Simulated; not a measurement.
CH5BFGa

Input file:

```
crystal:
  periodic: [false, false, false]
  atoms:
    - { symbol: B, position_ang: [-0.6184, 1.0595, 0.3699] }
    - { symbol: C, position_ang: [0.4362, 0.3721, -0.5134] }
    - { symbol: F, position_ang: [1.5849, 0.3024, 0.1921] }
    - { symbol: Ga, position_ang: [0.2849, -1.6123, -0.0571] }
    - { symbol: H, position_ang: [-1.1031, 2.1372, -0.0094] }
    - { symbol: H, position_ang: [-0.9499, 0.6969, 1.4226] }
    - { symbol: H, position_ang: [0.6407, 0.9453, -1.4456] }
    - { symbol: H, position_ang: [-0.50307, -1.35083, 0.82128] }
    - { symbol: H, position_ang: [1.33972, -2.52563, -0.14957] }
basis:
  gaussian: { orbitals: def2-SVP }
hamiltonian:
  xc: pbe0
  dispersion: d4
relax:
  f_tol: 0.015
  max_steps: 40
output:
  orbitals: {}
```

Run with:

```sh
dft run input.yaml --threads 2 --pin off --max-ram 3072MiB --backend cpu --events-out ev --progress --plain --runs-dir out
```

The fields are those of the relaxed geometry.

The calculation used RKS PBE0-D4/def2-SVP.

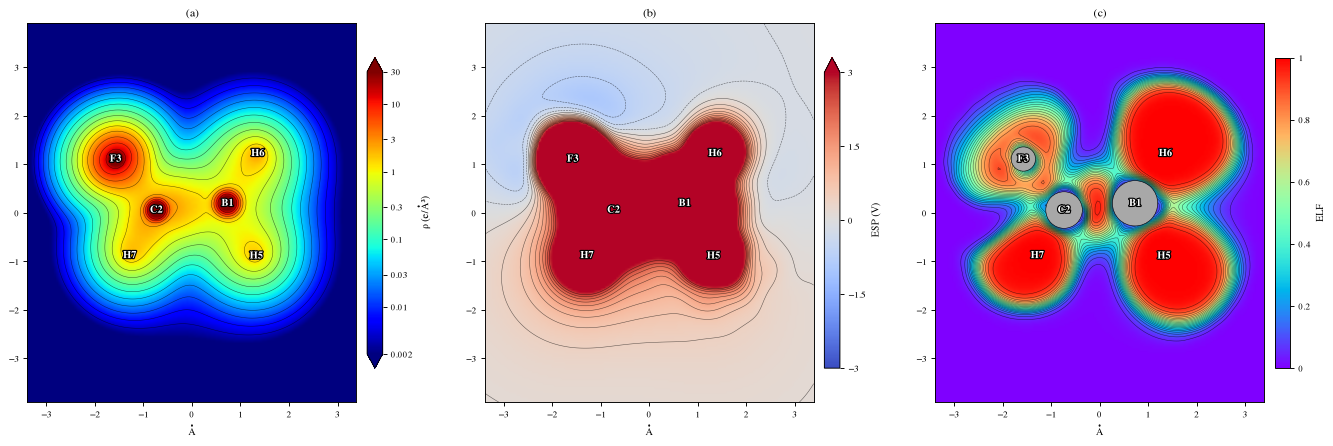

Figure 1. (a) electron density; (b) electrostatic potential; (c) electron localisation function on the plane of atoms B1, C2 and F3. Grey discs cover the atomic cores in the ELF map.

> Describe what can be read from this map.

Atoms in the plane: B, C, F and H. C–F (1.34 Å): the density is about 2.3 e/Å³ at the midpoint, with its minimum of 1.7 e/Å³ about 0.5 Å from C; the ELF peaks at about 0.85 between the atoms; a shared but strongly polarised pair. C–B (1.47 Å): ρ at the midpoint is about 1.6 e/Å³; the ELF peaks at about 0.95 between the atoms (localised, covalent bonding). C–H (1.10 Å): ρ is about 2 e/Å³ halfway; the ELF climbs to about 1 towards the hydrogen, as it does in any bond to H (a covalent bond by its length). B–H (1.20 Å): ρ is about 1.2 e/Å³ halfway; the ELF climbs to about 1 towards the hydrogen (an ordinary covalent bond to hydrogen). The ELF also peaks beside F3, away from the bonds: lone-pair regions. In this plane, outside the dense part of the molecule, the potential is most negative (−1.0 V) near F3.

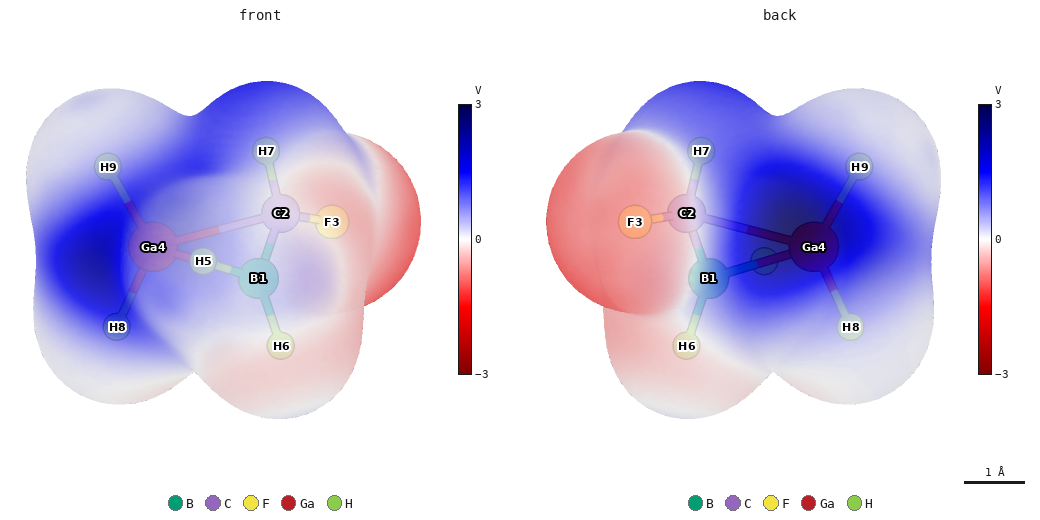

Figure 2. The molecular electrostatic potential painted on the density surface at 0.002 e/bohr³, seen from the front and from behind; red is negative and blue positive.

> Where is the surface potential most negative and most positive?

The most negative region (about −0.9 V, or −21 kcal/mol for a unit charge) lies over F3, the most positive (about +2.8 V, or +65 kcal/mol for a unit charge) over Ga4.

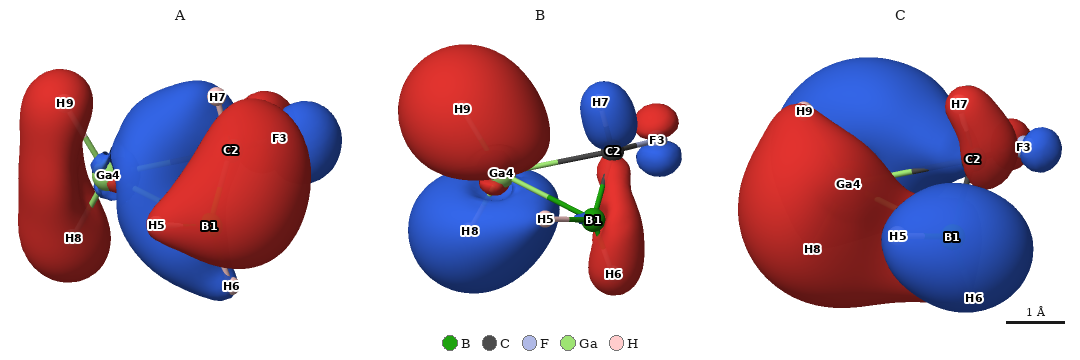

Figure 3. Three frontier orbitals at ±0.08 Å⁻³ᐟ² (red and blue are the two phases), in no order.

> Order the three orbitals by energy and name them.

B is the HOMO−1 (−8.97 eV). By Hirshfeld shares it lies mainly on Ga4 (about 35 %), H9 (about 30 %) and H8 (about 25 %). A is the HOMO (−7.47 eV). Its weight (Hirshfeld) is mainly on C2 (about 30 %), B1 (about 20 %), Ga4 (about 20 %) and F3 (about 15 %). C is the LUMO (−1.92 eV). It lies mainly on Ga4 (about 55 %), B1 (about 20 %) and C2 (about 5 %).

> What is the HOMO–LUMO gap?

5.55 eV between the orbital energies.

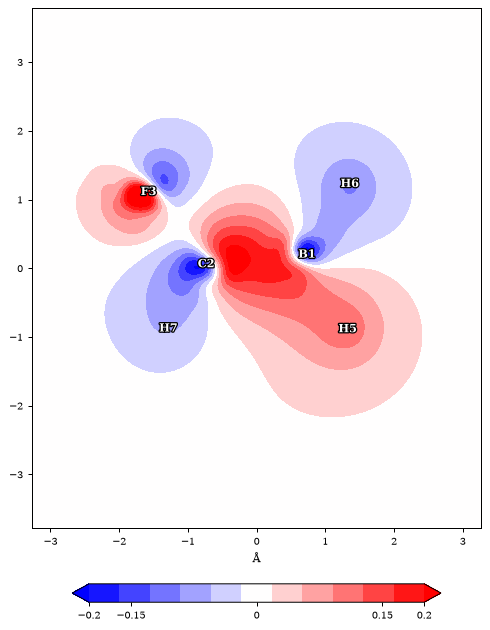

Figure 4. One frontier orbital on the plane of atoms B1, C2 and F3 (values in Å⁻³ᐟ²; the overall sign is arbitrary).

> Which orbital is it: HOMO or LUMO?

The HOMO, at −7.47 eV. Its weight (Hirshfeld) is mainly on C2 (about 30 %), B1 (about 20 %), Ga4 (about 20 %) and F3 (about 15 %).

Run time: the PBE0-D4/def2-SVP relaxation behind this (9 atoms in its input) took 74 s (wall time) on 2 threads of Arm Neoverse V1, with a peak memory of 0.22 GiB. The host was shared, and the program was a development build.
